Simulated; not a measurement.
The calculation's input:

```
crystal:
  periodic: [false, false, false]
  atoms:
    - { symbol: C, position_ang: [-1.3785, 0.7172, -0.0927] }
    - { symbol: C, position_ang: [-0.3559, -0.2553, -0.4873] }
    - { symbol: Si, position_ang: [0.1309, -1.3276, 0.8251] }
    - { symbol: B, position_ang: [1.1909, 0.2135, -0.1324] }
    - { symbol: O, position_ang: [2.2771, 1.0586, -0.3529] }
    - { symbol: H, position_ang: [-1.4571, 1.5856, -0.8672] }
    - { symbol: H, position_ang: [-1.217, 1.2233, 0.8965] }
    - { symbol: H, position_ang: [-2.378, 0.2763, -0.0943] }
    - { symbol: H, position_ang: [-0.4506, -0.7089, -1.4428] }
    - { symbol: H, position_ang: [0.9089, -2.5514, 0.5269] }
    - { symbol: H, position_ang: [-0.0333, -0.8846, 2.2494] }
    - { symbol: H, position_ang: [2.12081, 1.83514, 0.20604] }
basis:
  gaussian: { orbitals: def2-SVP }
hamiltonian:
  xc: cam_b3lyp
relax:
  f_tol: 0.015
  max_steps: 40
output:
  orbitals: {}
```

Launched as:

```sh
dft run input.yaml --threads 2 --pin off --max-ram 3072MiB --backend cpu --events-out ev --progress --plain --runs-dir out
```

The fields are those of the run's last geometry, not of the input's.

Computed with an electronic-structure code, RKS CAM-B3LYP/def2-SVP.

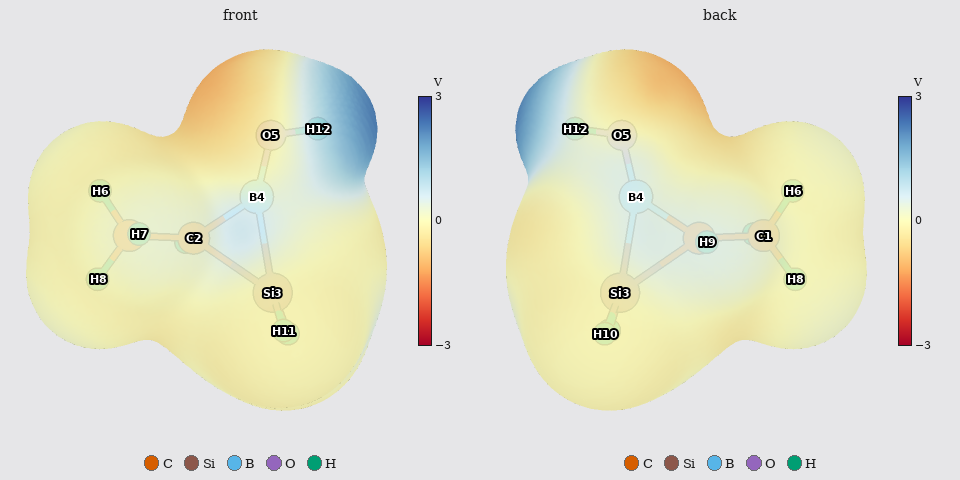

C$_{2}$H$_{7}$BOSi. The molecular electrostatic potential painted on the density surface at 0.001 e/bohr³, seen from the front and from behind; red is negative and blue positive.

> Where is the surface potential most negative and most positive?

The most negative region (about −1.0 V) lies over O5, the most positive (about +2.2 V) over H12. O5 is a likely acceptor of a hydrogen bond.

Run time: the CAM-B3LYP/def2-SVP relaxation behind this (12 atoms in its input) took 59 s on 2 threads of Arm Neoverse V2, with a peak memory of 0.28 GiB. The host was shared with other jobs. The program was a development build.
